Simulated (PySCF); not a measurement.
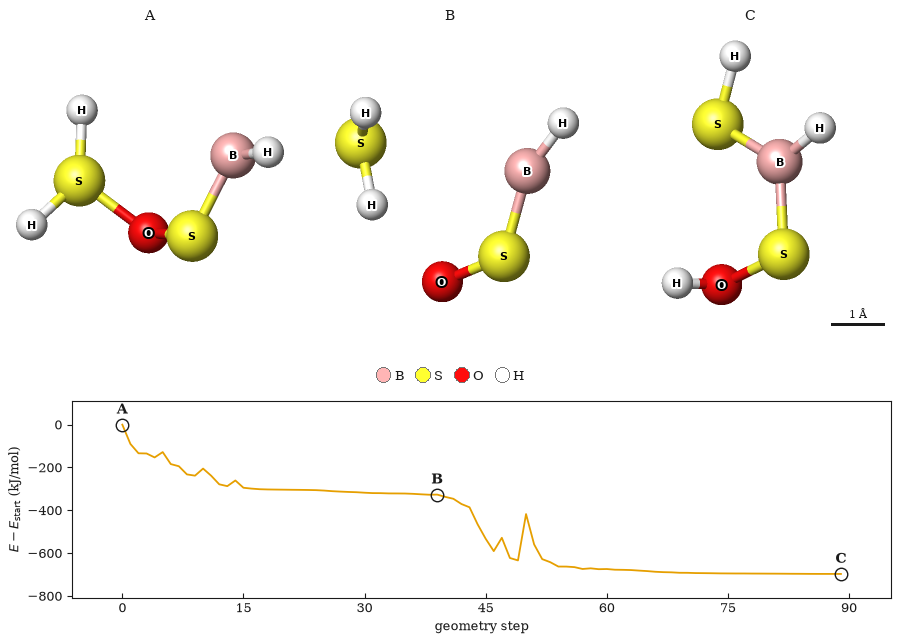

Frames of a relaxation of BH₃S₂O, marked on the history of the run. Style: ball-and-stick. Shown at a tilt.

It is one of the separated reactants of a reaction.

Computed with RKS PBE-D4/def2-SVP, density fitting (PySCF 2.14.0). 

Describe the path.

Answer. The relaxation stopped without meeting its thresholds, so the last structure isn't shown to be converged. The atom that moves furthest after the best rigid fit is an H atom (1.56 Å). By element the largest moves are H 1.56 Å, S 1.31 Å, O 1.15 Å, B 1.14 Å. Among the contacts that change: H–S 1.351 → 3.224 Å, B–S 3.459 → 1.799 Å, O–S 1.659 → 3.076 Å, H–O 2.279 → 0.980 Å. New bonds form, among them: B–S (3.46 → 1.80 Å), H–O (2.28 → 0.98 Å). Bonds break, among them: H–S (1.35 → 3.22 Å), O–S (1.66 → 3.08 Å). Bond angles that change, for instance: B–S–O 106.8° → 102.9°, S–B–H 113.1° → 115.4°. After 89 geometry steps the energy has fallen by 696.9 kJ/mol. From step 0 to 39: the O atom moves most (1.18 Å), energy −326.5 kJ/mol. From step 39 to 89: an H atom moves most (1.92 Å), energy −370.4 kJ/mol.

The PySCF run behind this (7 atoms in its input) lasted 5.4 min of wall time on 2 threads of Intel Xeon 6975P-C. The host was shared, so the time is rough.
